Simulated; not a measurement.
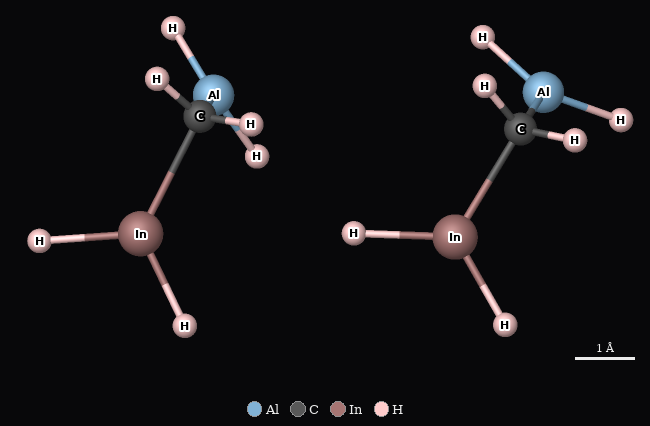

Two geometries of CH6AlIn, drawn at one scale. One is the start of a relaxation, the other its converged end. A ball-and-stick model, seen from a free direction.

These are results of RKS PBE0-D4/def2-TZVP, not measurements. (force threshold 0.005 eV/Å; at most 150 steps)

Question: Which one is relaxed?

Answer: The right one is the relaxed one. The start comes from GFN2-xTB. The largest move after the best rigid fit is that of an H atom, 0.92 Å. Largest moves by element: H 0.92 Å, C 0.29 Å, In 0.22 Å, Al 0.11 Å. Some distances before and after: C–In 2.248 → 2.157 Å, Al–H 1.548 → 1.590 Å, Al–C 1.965 → 1.929 Å, H–In 1.743 → 1.726 Å. Among the angles between lasting bonds that change: Al–C–In 98.3° → 115.9°, H–In–H 111.5° → 121.7°, Al–C–H 120.2° → 110.2°. Among other motions, torsion angles change about Al–C by about 30°. After 16 accepted moves (17 points after the start) the energy has fallen by 22.2 kJ/mol. Largest force component: 0.81 eV/Å at the start, 0.0019 eV/Å at the end. The line search rejected the trial step at point 5 of the run, counted from 0. The forces were under the threshold at step 11 (counted from 0), but the run went on from there.

Timing: the PBE0-D4/def2-TZVP relaxation behind this (9 atoms in its input) took 50 s of wall time on 2 threads of AMD EPYC 7R13. Launch command: `dft run in.yaml --threads 2 --pin off --events-out ev --progress --plain --max-ram 22528MiB --backend cpu`. The host was shared, and the program was a development build.
